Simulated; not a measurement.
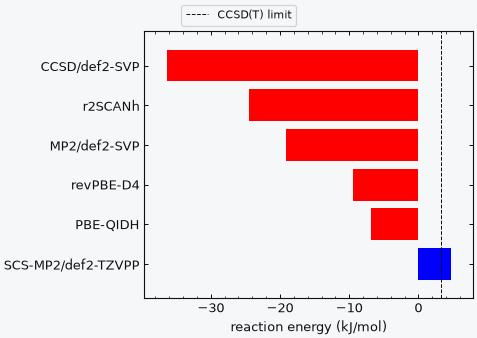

Electronic reaction energy of CBr₃Cl (ClC(Br)(Br)Br) + HF (F) → CBr₂ClF (FC(Cl)(Br)Br) + HBr (Br) (SMILES in brackets) at several levels (functionals in def2-TZVPP unless a basis is named), isolated molecules at PBE0-D4 triple-zeta geometries, minima by their frequencies, no zero-point or thermal terms. The line is frozen-core CCSD(T) at the basis limit (MP2 extrapolated from triple and quadruple zeta, plus CCSD(T) less MP2 in a smaller set). PBE-QIDH holds a correlation term that converges slowly with the basis, so part of the distance to the limit is basis error. No dispersion term is added to r2SCANh and PBE-QIDH. The distance of CCSD/def2-SVP, MP2/def2-SVP and SCS-MP2/def2-TZVPP to the limit includes basis error. The limit lies 8.9 kJ/mol from CCSD(T)/def2-TZVPP, so the line itself is uncertain by a part of that.

### What do zero-point energy and temperature add?

Zero-point change −2.7 kJ/mol; at 298.15 K and 1 bar the CCSD(T) limit plus thermal terms gives an enthalpy of reaction of −1.5 and a free energy of −4.7 kJ/mol (harmonic PBE0-D4 modes, ideal gas).

### Which level comes closest to the line (CCSD(T) limit), and which misses most?

Closest SCS-MP2/def2-TZVPP (4.7 kJ/mol), against 3.3 kJ/mol; farthest CCSD/def2-SVP (−36.4 kJ/mol).

Note: no scalar relativity up to krypton; outer-core shells are correlated without core-valence functions, which makes the correlated values less sure.
